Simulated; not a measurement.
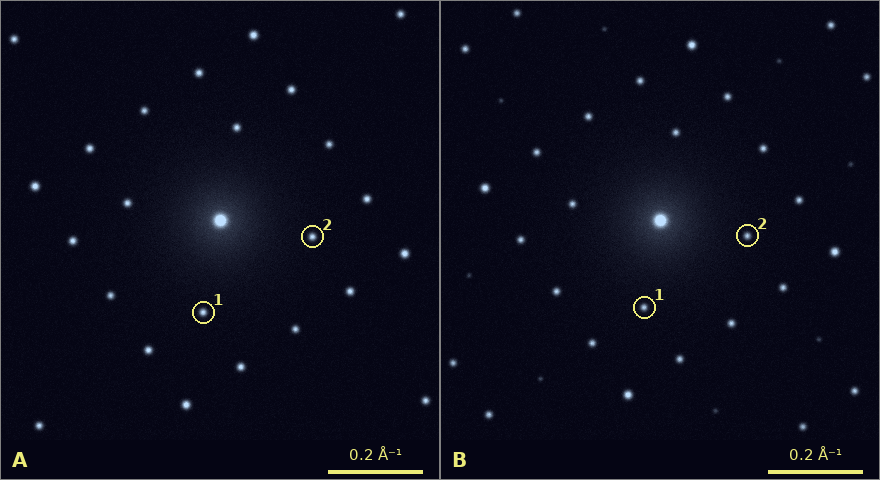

Kinematic electron diffraction patterns (120 kV, B = 0.5 Å², same scale) along [001] of the run's own cell, for the start and the end of one relaxation of AsI2 with DFT PBE, scalar-relativistic, plane waves, PAW. k mesh 6×6×8. The start is a generated model structure, and the relaxation ends in the nearest stationary point of its symmetry, not necessarily the ground state. Spot 1 is -1 -1 0 and spot 2 is 1 -1 0 in both.

Start structure:

```
CELL_PARAMETERS angstrom
7.04213 0.00000 0.00000
0.00000 7.04213 0.00000
0.00000 0.00000 4.53584
ATOMIC_POSITIONS crystal
As 0.00000 0.00000 0.00000
As 0.50000 0.50000 0.50000
I 0.30600 0.30600 0.00000
I 0.19400 0.80600 0.50000
I 0.69400 0.69400 0.00000
I 0.80600 0.19400 0.50000
```

**Which pattern belongs to the start structure, and which to the relaxed one?**

A is the start: its cell gives d(1) = 4.980 Å, d(2) = 4.980 Å and an angle of 90.0°. B is the relaxed structure, with d(1) = 5.262 Å (+5.7 %), d(2) = 5.262 Å (+5.7 %) and 90.0°.

**Name reflections whose intensity changes strongly on relaxation.**

1 -2 0 goes from 65 to 37 % of the strongest spot.

**What did the relaxation do to the structure and the energy?**

The volume changed by -1.0 % to 37.13 Å³ an atom; with the mean shift removed, the atoms moved by up to 0.10 Å relative to the cell; the space group stayed P4_2/mnm (No. 136); the free energy fell by 33 meV an atom. Relaxed cell: a = 7.441 Å, b = 7.441 Å, c = 4.023 Å, α = 90.00°, β = 90.00°, γ = 90.00°.

The PBE cell relaxation behind this (6 atoms in its input) took 8.7 min of wall time on one thread of Intel Xeon Platinum 8259CL (Skylake/Cascade Lake), with a peak memory of 0.81 GiB. The command was `dft run input.yaml --threads 1 --pin off --max-ram 2560MiB --backend cpu --events-out ev --progress --plain --runs-dir out`. The host was shared with other jobs. The program was a development build.
